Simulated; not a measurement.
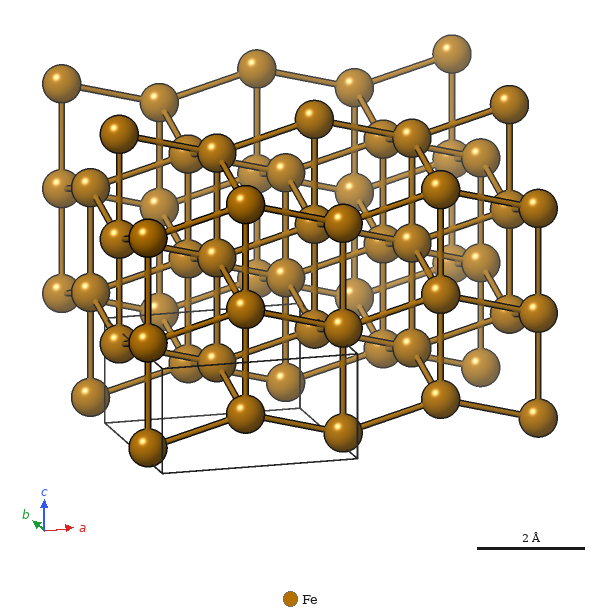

Figure 1. The structure as given in the input (ball-and-stick view of the cell 2 times as large as that of the calculation, set on its symmetry axes, repeated 2 × 2 × 3, seen slightly off an axis). Near neighbours in the crystal (not all of them lie inside the picture): Fe has 6 Fe at 1.98 to 2.04 Å.

# Fe: geometry relaxation (part 1 of 2)

Fe (2 atoms in the cell), computed with DFT, PBE, PAW with the program's default frozen-core files, scalar-relativistic, spin-polarised.

Its volume is 0.58 times that of the source entry. It belongs to a series of runs on one base structure; here: shape and atoms relaxed at 0.58 of the volume. Figures and captions count atoms from 1; the log counts them from 0 in places.

### The input
```yaml
crystal:
  lattice:
    - [-1.9107925396, 1.9107925396, 1.0193915898]
    - [1.9107925396, -1.9107925396, 1.0193915898]
    - [1.9107925396, 1.9107925396, -1.0193915898]
  atoms:
    - { symbol: Fe, position: [-0.375, -0.125, -0.25], spin: 2.5 }
    - { symbol: Fe, position: [0.375, 0.125, 0.25], spin: 2.5 }
magnetization:
  spin_polarized: true
kpoints:
  mp_grid: { grid: [18, 18, 18] }
scf:
  occupations: { method: fermi_dirac, width: 0.05 }
hamiltonian:
  xc: pbe
  pseudopotentials: { kind: paw }
output:
  forces: true
  stress: true
relax:
  f_tol: 0.005
  max_steps: 30
  cell: { stress_tol: 0.38, fix: [volume] }
```

Hardware: 1 thread of Arm Neoverse V1, 24 GiB of memory available, shared host.

Command:
```bash
dft run input.yaml --threads 1 --pin off --max-ram 3072MiB --backend cpu --events-out ev --progress --plain --runs-dir out
```

### The program's output
```
Engine: dft, aarch64-unknown-linux-gnu
Pseudopotentials: kind: paw
Pseudopotential: Fe, paw, valence charge 16, recommended cutoff 420 eV (normal), Fe.paw
Functional definition: PBE
  parameter kappa = 0.804
  parameter beta = 0.06672455060314922
  exchange = pbe_x(kappa = kappa, mu = beta*pi^2/3)
  correlation = pbe_c(beta = beta)
Crystal: 2 atoms, lattice volume = 14.888 Å³
Basis set: ecut = 420 eV, 311 PW (Γ), exchange–correlation on 40×40×40 points (8 copies of the dense FFT grid, shifted against one another)
Bands: 23, of which v1, the nominal top of the filled ones, is band 16 counted from 1 (15 counted from 0)
Symmetry: 16 space group operations
Space group: I41/amd (ITA 141), of the structure as read, at distance tolerance 2.5e-5 Å
Magnetic group: BNS 141.551 (UNI 1211), of the structure as read, at distance tolerance 2.5e-5 Å
k-points: 480 of 5832
Non-local potential: Fe, projectors of the file, l = 0: 3, l = 1: 2, l = 2: 3, l = 3: 1
PAW form: soft (Blöchl's): semilocal exchange-correlation on the pseudo side does not see the compensation charge
PAW one-centre angular grid: Fe, 590 points (default); XC on 64 Gauss nodes
Initial density: superposition of atomic densities (chi_scale 0.1, normalization cell)
Starting moments: Σ|m| = 5 μB on 2 of 2 sites
Initial wavefunctions: pseudopotential atomic-orbital guess
Functional: x = pbe(κ = 0.804, μ = 0.2195149727645171), c = pbe(β = 0.06672455060314922)
SCF iter   1: F=—  HF=-8946.731266 eV  |F-HF|=—  |Δ(HF+E_count)|=         —  Δρ=1.43e-1 (↑1.43e-1 ↓7.26e-2)  dr2=2.50e0  dr2_m=7.69e-1  M=3.602 μB ∫|m|=3.618 μB  β_m=0.30  ethr=3.10e-3  ⟨swp⟩=5.2  Hψ=90798  notcnv=0
Mixer restart at iter 1: flushing history
preconditioner: auto → none  [metal: Δε(μ)=0.002 eV  Ē_g=12.332 eV  σ=0.050 eV  W_gap=0.01  n_scr=4 (ndim 8)  ℏωp=38.5 eV  f_vac=0.000  D(μ)=1.93/eV (n_scr^D=36)  sad-step TF]
SCF iter   2: F=—  HF=-8948.624970 eV  |F-HF|=—  |Δ(HF+E_count)|=    1.89e0  Δρ=7.46e-2 (↑7.46e-2 ↓5.02e-2)  dr2=2.94e-1  dr2_m=4.30e-1  M=3.495 μB ∫|m|=3.516 μB  β_m=0.44  ethr=3.10e-3  ⟨swp⟩=2.5  Hψ=37433  notcnv=0  defer=1275
SCF iter   3: F=—  HF=-8953.030375 eV  |F-HF|=—  |Δ(HF+E_count)|=         —  Δρ=2.26e-1 (↑2.26e-1 ↓1.64e-1)  dr2=4.51e-1  dr2_m=5.15e0  M=1.279 μB ∫|m|=1.295 μB  β_m=1.00  ethr=9.20e-4  ⟨swp⟩=3.4  Hψ=35994  notcnv=0  defer=1275
Mixer restart at iter 3: flushing history
SCF iter   4: F=—  HF=-8956.699450 eV  |F-HF|=—  |Δ(HF+E_count)|=    3.67e0  Δρ=1.34e-1 (↑1.34e-1 ↓9.61e-2)  dr2=4.54e0  dr2_m=6.01e-2  M=1.495 μB ∫|m|=1.517 μB  β_m=0.44  ethr=1.56e-4  ⟨swp⟩=5.0  Hψ=69649  notcnv=0  defer=1222
SCF iter   5: F=—  HF=-8955.604614 eV  |F-HF|=—  |Δ(HF+E_count)|=    1.09e0  Δρ=7.31e-2 (↑7.31e-2 ↓2.09e-2)  dr2=5.51e-1  dr2_m=1.33e-1  M=1.019 μB ∫|m|=1.035 μB  β_m=0.38  ethr=1.56e-4  ⟨swp⟩=5.5  Hψ=77379  notcnv=0  defer=825
SCF iter   6: F=—  HF=-8955.304963 eV  |F-HF|=—  |Δ(HF+E_count)|=   3.00e-1  Δρ=1.70e-2 (↑1.13e-2 ↓1.70e-2)  dr2=1.33e-2  dr2_m=2.34e-2  M=1.127 μB ∫|m|=1.143 μB  β_m=0.69  ethr=1.56e-4  ⟨swp⟩=3.7  Hψ=58027  notcnv=0  defer=881
SCF iter   7: F=—  HF=-8955.362190 eV  |F-HF|=—  |Δ(HF+E_count)|=   5.72e-2  Δρ=8.54e-3 (↑8.54e-3 ↓4.00e-3)  dr2=3.08e-3  dr2_m=5.00e-3  M=0.962 μB ∫|m|=0.976 μB  β_m=0.85  ethr=4.15e-5  ⟨swp⟩=2.3  Hψ=37731  notcnv=0  defer=879
SCF iter   8: F=—  HF=-8955.364116 eV  |F-HF|=—  |Δ(HF+E_count)|=   1.93e-3  Δρ=5.12e-3 (↑5.12e-3 ↓2.48e-3)  dr2=4.08e-3  dr2_m=2.59e-4  M=0.882 μB ∫|m|=0.893 μB  β_m=0.77  ethr=9.63e-6  ⟨swp⟩=2.5  Hψ=41836  notcnv=0  defer=877
SCF iter   9: F=—  HF=-8955.361607 eV  |F-HF|=—  |Δ(HF+E_count)|=   2.51e-3  Δρ=8.64e-4 (↑8.64e-4 ↓2.04e-4)  dr2=7.70e-5  dr2_m=2.46e-5  M=0.888 μB ∫|m|=0.899 μB  β_m=0.89  ethr=9.63e-6  ⟨swp⟩=2.3  Hψ=40575  notcnv=0  defer=877
SCF iter  10: F=—  HF=-8955.361775 eV  |F-HF|=—  |Δ(HF+E_count)|=   1.68e-4  Δρ=6.90e-5 (↑5.85e-5 ↓6.90e-5)  dr2=1.34e-7  dr2_m=4.73e-7  M=0.883 μB ∫|m|=0.894 μB  β_m=0.89  ethr=2.41e-7  ⟨swp⟩=2.5  Hψ=38729  notcnv=0  defer=877
SCF iter  11: F=—  HF=-8955.361775 eV  |F-HF|=—  |Δ(HF+E_count)|=   1.34e-7  Δρ=5.30e-5 (↑5.30e-5 ↓1.68e-5)  dr2=1.58e-7  dr2_m=1.50e-7  M=0.884 μB ∫|m|=0.895 μB  β_m=0.95  ethr=4.18e-10  ⟨swp⟩=3.1  Hψ=44703  notcnv=0  defer=877
SCF iter  12: F=—  HF=-8955.361775 eV  |F-HF|=—  |Δ(HF+E_count)|=   1.62e-7  Δρ=5.60e-6 (↑3.85e-6 ↓5.60e-6)  dr2=4.97e-10  dr2_m=2.95e-9  M=0.884 μB ∫|m|=0.895 μB  β_m=0.97  ethr=4.18e-10  ⟨swp⟩=2.4  Hψ=35823  notcnv=0  defer=877
SCF iter  13: F=-8955.361775 eV  HF=-8955.361775 eV  |F-HF|=2.55e-11  |Δ(HF+E_count)|=  4.24e-10  Δρ=7.05e-7 (↑7.05e-7 ↓2.39e-7)  dr2=2.79e-11  dr2_m=2.22e-11  M=0.884 μB ∫|m|=0.895 μB  ethr=1.55e-12  ⟨swp⟩=2.0  Hψ=74151  notcnv=0
SCF 1 converged in 13 iterations: F = -8955.361775 eV  dr2 = 2.79e-11
  greatest PAW one-centre occupation: 1.003 electrons in one spin orbital (limit 2), on the Fe atom at site 1 (counted from 0), in its partial waves of l = 1
relax step   1: F+E_penalty+E_count = -8955.36177536 eV  Δ(F+E_penalty+E_count) = +0.000e0 eV  max|allowed force component| = 1.388e-17 eV/Å  Δτ_max = 0.0000 Å  P = +239.676 GPa  Ω = 14.888 Å³  fix = [volume]  reactions: volume +239.676 GPa  (13 SCF iters, dr2 threshold 1.00e-7 eV, accepted)
Basis set: ecut = 420 eV, 295 PW (Γ), exchange–correlation on 40×40×40 points (8 copies of the dense FFT grid, shifted against one another)
Initial density: handed on by an earlier stage of this run
Starting moments: Σ|m| = 5 μB on 2 of 2 sites; this step starts from the density that it was given
Initial wavefunctions: those handed on with the density
iter 1 solved again at ethr=2.45e-6 eV; its pass at ethr=3.10e-3 eV (dr2=7.84e-4 eV) is discarded
SCF iter   1: F=—  HF=-8955.394152 eV  |F-HF|=—  |Δ(HF+E_count)|=         —  Δρ=4.77e-3 (↑4.77e-3 ↓3.47e-3)  dr2=7.88e-4  dr2_m=1.57e-3  M=0.896 μB ∫|m|=0.907 μB  β_m=0.65  ethr=2.45e-6  ⟨swp⟩=2.0  Hψ=128448  notcnv=0
preconditioner: auto → none  [metal: Δε(μ)=0.001 eV  Ē_g=12.528 eV  σ=0.050 eV  W_gap=0.00  n_scr=0 (ndim 8)  ℏωp=38.5 eV  f_vac=0.000  D(μ)=2.71/eV (n_scr^D=44)]
SCF iter   2: F=—  HF=-8955.394804 eV  |F-HF|=—  |Δ(HF+E_count)|=   6.53e-4  Δρ=1.80e-3 (↑1.80e-3 ↓1.56e-3)  dr2=7.08e-5  dr2_m=3.09e-4  M=0.898 μB ∫|m|=0.909 μB  β_m=0.65  ethr=2.45e-6  ⟨swp⟩=1.9  Hψ=30644  notcnv=0
SCF iter   3: F=—  HF=-8955.394976 eV  |F-HF|=—  |Δ(HF+E_count)|=   1.72e-4  Δρ=4.24e-4 (↑4.24e-4 ↓4.08e-4)  dr2=3.85e-6  dr2_m=2.04e-5  M=0.902 μB ∫|m|=0.913 μB  β_m=0.82  ethr=2.21e-7  ⟨swp⟩=2.4  Hψ=37392  notcnv=0
SCF iter   4: F=—  HF=-8955.394981 eV  |F-HF|=—  |Δ(HF+E_count)|=   5.07e-6  Δρ=2.94e-4 (↑1.05e-4 ↓2.94e-4)  dr2=1.14e-5  dr2_m=1.74e-6  M=0.903 μB ∫|m|=0.915 μB  β_m=0.81  ethr=1.20e-8  ⟨swp⟩=2.4  Hψ=39227  notcnv=0
SCF iter   5: F=—  HF=-8955.394980 eV  |F-HF|=—  |Δ(HF+E_count)|=   9.92e-7  Δρ=2.81e-4 (↑2.81e-4 ↓7.84e-5)  dr2=8.29e-6  dr2_m=2.26e-6  M=0.905 μB ∫|m|=0.917 μB  β_m=0.77  ethr=1.20e-8  ⟨swp⟩=2.6  Hψ=39492  notcnv=0
SCF iter   6: F=—  HF=-8955.394977 eV  |F-HF|=—  |Δ(HF+E_count)|=   3.49e-6  Δρ=1.09e-4 (↑1.09e-4 ↓2.52e-5)  dr2=9.29e-7  dr2_m=4.46e-7  M=0.905 μB ∫|m|=0.917 μB  β_m=0.80  ethr=1.20e-8  ⟨swp⟩=2.5  Hψ=35041  notcnv=0
iter 7 did not close the SCF: its close was put off for a magnetic moment that had not settled (scf_convergence_deferred on its scf_iter line)
SCF iter   7: F=-8955.394977 eV  HF=-8955.394977 eV  |F-HF|=3.60e-8  |Δ(HF+E_count)|=   4.07e-7  Δρ=2.23e-5 (↑2.23e-5 ↓9.69e-6)  dr2=4.00e-8  dr2_m=1.69e-8  M=0.905 μB ∫|m|=0.917 μB  β_m=0.90  ethr=6.25e-10  ⟨swp⟩=3.5  Hψ=89621  notcnv=0
SCF iter   8: F=-8955.394977 eV  HF=-8955.394977 eV  |F-HF|=4.00e-10  |Δ(HF+E_count)|=   2.71e-9  Δρ=3.85e-6 (↑3.85e-6 ↓3.74e-6)  dr2=8.09e-11  dr2_m=1.92e-9  M=0.906 μB ∫|m|=0.918 μB  ethr=1.25e-10  ⟨swp⟩=2.5  Hψ=76118  notcnv=0
SCF 2 converged in 8 iterations: F = -8955.394977 eV  dr2 = 8.09e-11
relax step   2: F+E_penalty+E_count = -8955.39497655 eV  Δ(F+E_penalty+E_count) = -3.320e-2 eV  max|allowed force component| = 1.388e-17 eV/Å  Δτ_max = 0.0000 Å  P = +239.562 GPa  Ω = 14.888 Å³  energy of the carried Pulay correction = +8.861e-5 eV  fix = [volume]  reactions: volume +239.562 GPa  (8 SCF iters, dr2 threshold 2.00e-7 eV, accepted)
Basis set: ecut = 420 eV, 287 PW (Γ), exchange–correlation on 40×40×40 points (8 copies of the dense FFT grid, shifted against one another)
iter 1 solved again at ethr=2.21e-6 eV; its pass at ethr=3.10e-3 eV (dr2=7.09e-4 eV) is discarded
SCF iter   1: F=—  HF=-8955.405122 eV  |F-HF|=—  |Δ(HF+E_count)|=         —  Δρ=5.41e-3 (↑5.41e-3 ↓5.29e-3)  dr2=7.00e-4  dr2_m=3.30e-3  M=0.855 μB ∫|m|=0.866 μB  β_m=0.65  ethr=2.21e-6  ⟨swp⟩=2.0  Hψ=128526  notcnv=0
preconditioner: auto → none  [metal: Δε(μ)=0.001 eV  Ē_g=12.527 eV  σ=0.050 eV  W_gap=0.01  n_scr=0 (ndim 8)  ℏωp=38.5 eV  f_vac=0.000  D(μ)=2.65/eV (n_scr^D=44)]
SCF iter   2: F=—  HF=-8955.405644 eV  |F-HF|=—  |Δ(HF+E_count)|=   5.22e-4  Δρ=2.97e-3 (↑2.83e-3 ↓2.97e-3)  dr2=6.76e-5  dr2_m=1.08e-3  M=0.842 μB ∫|m|=0.853 μB  β_m=0.65  ethr=2.19e-6  ⟨swp⟩=1.9  Hψ=30084  notcnv=0
SCF iter   3: F=—  HF=-8955.405764 eV  |F-HF|=—  |Δ(HF+E_count)|=   1.20e-4  Δρ=8.13e-4 (↑8.13e-4 ↓6.54e-4)  dr2=1.29e-5  dr2_m=6.11e-5  M=0.825 μB ∫|m|=0.836 μB  β_m=0.82  ethr=2.11e-7  ⟨swp⟩=2.1  Hψ=36240  notcnv=0
SCF iter   4: F=—  HF=-8955.405787 eV  |F-HF|=—  |Δ(HF+E_count)|=   2.32e-5  Δρ=4.91e-4 (↑2.84e-4 ↓4.91e-4)  dr2=4.49e-5  dr2_m=2.07e-6  M=0.819 μB ∫|m|=0.829 μB  β_m=0.65  ethr=4.02e-8  ⟨swp⟩=2.2  Hψ=38555  notcnv=0
SCF iter   5: F=—  HF=-8955.405769 eV  |F-HF|=—  |Δ(HF+E_count)|=   1.87e-5  Δρ=2.03e-4 (↑2.03e-4 ↓1.43e-4)  dr2=1.85e-6  dr2_m=3.04e-6  M=0.817 μB ∫|m|=0.828 μB  β_m=0.74  ethr=4.02e-8  ⟨swp⟩=2.0  Hψ=38179  notcnv=0
SCF iter   6: F=—  HF=-8955.405768 eV  |F-HF|=—  |Δ(HF+E_count)|=   3.55e-7  Δρ=3.81e-5 (↑3.81e-5 ↓3.05e-5)  dr2=2.10e-8  dr2_m=1.53e-7  M=0.815 μB ∫|m|=0.826 μB  β_m=0.79  ethr=5.77e-9  ⟨swp⟩=2.6  Hψ=37428  notcnv=0
iter 7 did not close the SCF: its close was put off for a magnetic moment that had not settled (scf_convergence_deferred on its scf_iter line)
SCF iter   7: F=-8955.405768 eV  HF=-8955.405768 eV  |F-HF|=5.89e-9  |Δ(HF+E_count)|=   7.21e-8  Δρ=9.60e-6 (↑6.22e-6 ↓9.60e-6)  dr2=1.14e-8  dr2_m=4.73e-9  M=0.815 μB ∫|m|=0.826 μB  β_m=0.88  ethr=6.57e-11  ⟨swp⟩=2.6  Hψ=80155  notcnv=0
SCF iter   8: F=-8955.405768 eV  HF=-8955.405768 eV  |F-HF|=1.50e-9  |Δ(HF+E_count)|=   2.87e-9  Δρ=2.86e-6 (↑2.12e-6 ↓2.86e-6)  dr2=1.94e-9  dr2_m=1.42e-10  M=0.815 μB ∫|m|=0.826 μB  ethr=3.57e-11  ⟨swp⟩=2.1  Hψ=60918  notcnv=0
SCF 3 converged in 8 iterations: F = -8955.405768 eV  dr2 = 1.94e-9
relax step   3: F+E_penalty+E_count = -8955.40576846 eV  Δ(F+E_penalty+E_count) = -1.079e-2 eV  max|allowed force component| = 2.082e-17 eV/Å  Δτ_max = 0.0000 Å  P = +239.531 GPa  Ω = 14.888 Å³  energy of the carried Pulay correction = +1.752e-4 eV  fix = [volume]  reactions: volume +239.531 GPa  (8 SCF iters, dr2 threshold 2.00e-7 eV, accepted)
Initial wavefunctions: pseudopotential atomic-orbital guess (no wavefunctions were taken with the density)
iter 1 solved again at ethr=2.28e-8 eV; its pass at ethr=3.10e-3 eV (dr2=7.31e-6 eV) is discarded
SCF iter   1: F=—  HF=-8955.405857 eV  |F-HF|=—  |Δ(HF+E_count)|=         —  Δρ=1.44e-4 (↑1.44e-4 ↓1.36e-4)  dr2=1.90e-6  dr2_m=4.02e-9  M=0.815 μB ∫|m|=0.826 μB  β_m=0.65  ethr=2.28e-8  ⟨swp⟩=4.5  Hψ=173540  notcnv=0
preconditioner: auto → none  [metal: Δε(μ)=0.002 eV  Ē_g=12.527 eV  σ=0.050 eV  W_gap=0.01  n_scr=0 (ndim 8)  ℏωp=38.5 eV  f_vac=0.000  D(μ)=2.68/eV (n_scr^D=44)]
SCF iter   2: F=—  HF=-8955.405856 eV  |F-HF|=—  |Δ(HF+E_count)|=   7.01e-7  Δρ=3.28e-5 (↑3.28e-5 ↓3.23e-5)  dr2=9.47e-8  dr2_m=2.96e-9  M=0.815 μB ∫|m|=0.826 μB  β_m=0.57  ethr=5.94e-9  ⟨swp⟩=1.0  Hψ=22319  notcnv=0
SCF iter   3: F=—  HF=-8955.405856 eV  |F-HF|=—  |Δ(HF+E_count)|=   2.57e-7  Δρ=7.29e-6 (↑6.73e-6 ↓7.29e-6)  dr2=7.63e-9  dr2_m=1.16e-9  M=0.815 μB ∫|m|=0.826 μB  β_m=0.74  ethr=2.96e-10  ⟨swp⟩=2.1  Hψ=32347  notcnv=0
SCF iter   4: F=—  HF=-8955.405856 eV  |F-HF|=—  |Δ(HF+E_count)|=   4.61e-8  Δρ=3.75e-6 (↑3.75e-6 ↓1.36e-6)  dr2=1.71e-9  dr2_m=3.14e-10  M=0.815 μB ∫|m|=0.826 μB  β_m=0.63  ethr=2.38e-11  ⟨swp⟩=2.1  Hψ=35793  notcnv=0
SCF iter   5: F=—  HF=-8955.405856 eV  |F-HF|=—  |Δ(HF+E_count)|=  2.64e-10  Δρ=1.45e-6 (↑1.05e-6 ↓1.45e-6)  dr2=6.01e-11  dr2_m=1.60e-10  M=0.815 μB ∫|m|=0.826 μB  β_m=0.81  ethr=5.34e-12  ⟨swp⟩=2.7  Hψ=37707  notcnv=0
SCF iter   6: F=-8955.405856 eV  HF=-8955.405856 eV  |F-HF|=5.28e-11  |Δ(HF+E_count)|=  3.80e-10  Δρ=5.20e-7 (↑5.20e-7 ↓4.30e-7)  dr2=4.52e-11  dr2_m=5.46e-13  M=0.815 μB ∫|m|=0.826 μB  ethr=1.00e-12  ⟨swp⟩=2.6  Hψ=80428  notcnv=0
SCF 4 converged in 6 iterations: F = -8955.405856 eV  dr2 = 4.52e-11
```

Cost: the run behind this (2 atoms in its input) took 2.4 min on one thread of Arm Neoverse V1. The machine was shared, and the program was a development build.
